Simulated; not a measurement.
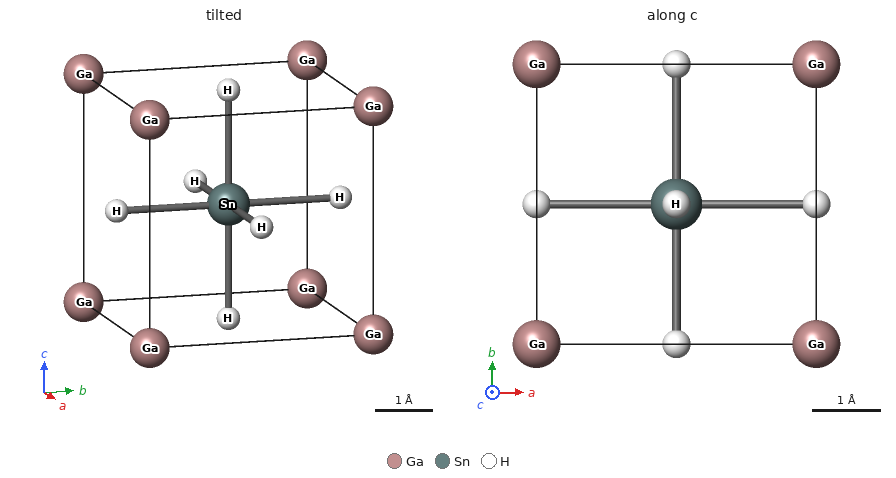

Crystal structure, ball-and-stick style, seen slightly off an axis and along the c axis. The conventional unit cell is drawn as a box. Cell: a = 4.15 Å, b = 4.15 Å, c = 4.15 Å, α = 90.00°, β = 90.00°, γ = 90.00°.

It goes back to a structure type filled with these elements by a generator (whether the compound takes this form wasn't checked). Earlier steps of the study, as a rule a relaxation of our own, may have changed the cell and positions, so they can lie some per cent off the listed ones. An electronic-structure calculation with the program was run on it.

Q: What can be read from this drawing?

A: The material is GaSnH3. Space group Pm-3m (No. 221), lattice primitive cubic. The prototype is cubic perovskite with the larger cation on the octahedral site (an inverted filling). The cell has 5 atoms, namely 1 Ga, 1 Sn, 3 H. Sn is surrounded by six H in an octahedral arrangement at about 2.1 Å. H is coordinated by two Sn in a linear arrangement at about 2.1 Å. The bonds build a three-dimensional framework; Ga atoms get no bond from the drawing's distance rule.

Electronic-structure method: unnamed code, DFT PBE, scalar-relativistic, plane waves, PAW. Parameters: E_cut = 420 eV, a 10×10×10 grid in reciprocal space, Gaussian smearing of 0.1 eV, no spin polarisation.

Q: Predict the gap.

A: A metal: bands cross the Fermi level.

Q: What are the atomic charges by Bader's partition?

A: Ga +0.42 e; Sn +0.77 e; H -0.40 e.

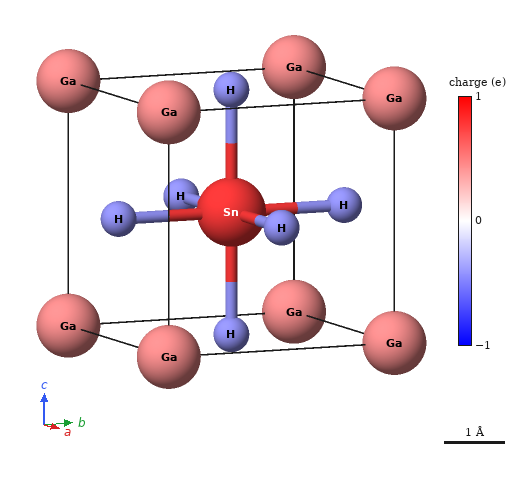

The atoms coloured by those charges. The run's cell of 5 atoms is drawn.

Q: Is the structure relaxed at this level of theory?

A: Yes. All forces vanish to within 0.01 eV/Å. The pressure is 0.0 GPa, close to zero.

Cost: the PBE single point behind this (5 atoms in its input) took 50 s (wall time) on one thread of AMD EPYC 7B13 (Zen 3), with a peak memory of 0.47 GiB. Launch command: `dft run input.yaml --threads 1 --pin off --max-ram 2560MiB --backend cpu --events-out ev --progress --plain --runs-dir out`. The host was shared, so the time is rough. The program was a development build.
